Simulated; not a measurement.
# Vibrational spectrum of crystalline KCl

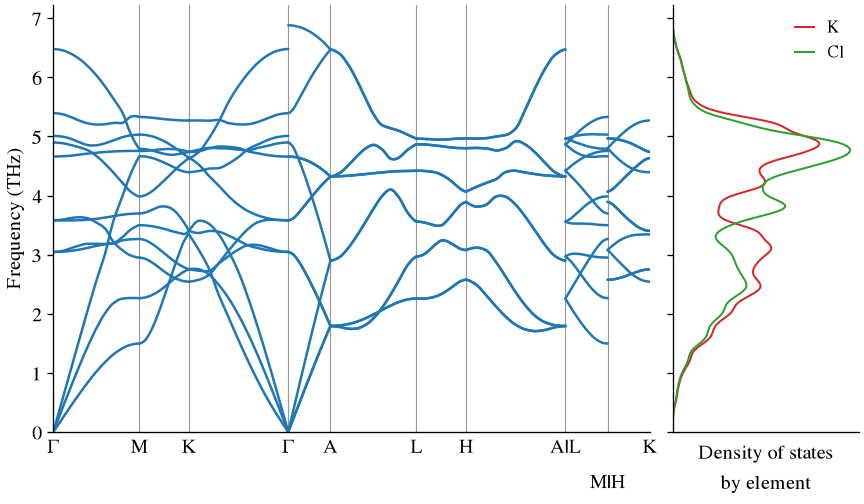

KCl, hexagonal, space group P6₃/mmc (No. 194); a = 4.189 Å and c = 7.391 Å. Frequencies computed with LDA by density-functional perturbation theory on 3 × 3 × 2 wavevectors (a plane-wave cutoff of 420 eV and 6 × 6 × 4 k-points), at the computed lattice constants. The density of states is smoothed a little.

12 branches are drawn, three for each of the four atoms of the primitive cell. On the lines shown the spectrum ends at 6.88 THz, at Γ. Half of the modes lie below 3.99 THz, and the density of states is highest near 4.83 THz. Along Γ–A, for example, the two lowest branches coincide: they are the transverse acoustic pair, which reaches 1.79 THz at A. Next to Γ, towards M, the slopes of the three acoustic branches are 1.6, 2.7 and 3.8 km/s; these are the speeds of sound in that direction. Close to Γ the long-range electric field of the longitudinal optical vibrations matters: towards A the highest mode starts at 6.88 THz, while without that field no zone-centre mode would lie above 5.39 THz. The splitting depends on the direction from which Γ is reached, so some branches jump there.

This is a hypothetical crystal: its structure was drawn up for calculations, not measured.

Cost of the run (DFPT phonons, LDA, KCl, 4 atoms, k-mesh 6×6×4, cutoff 420 eV, q-mesh 3×3×2): 99 s of wall time on 4 threads of Arm Neoverse V1, shared host.
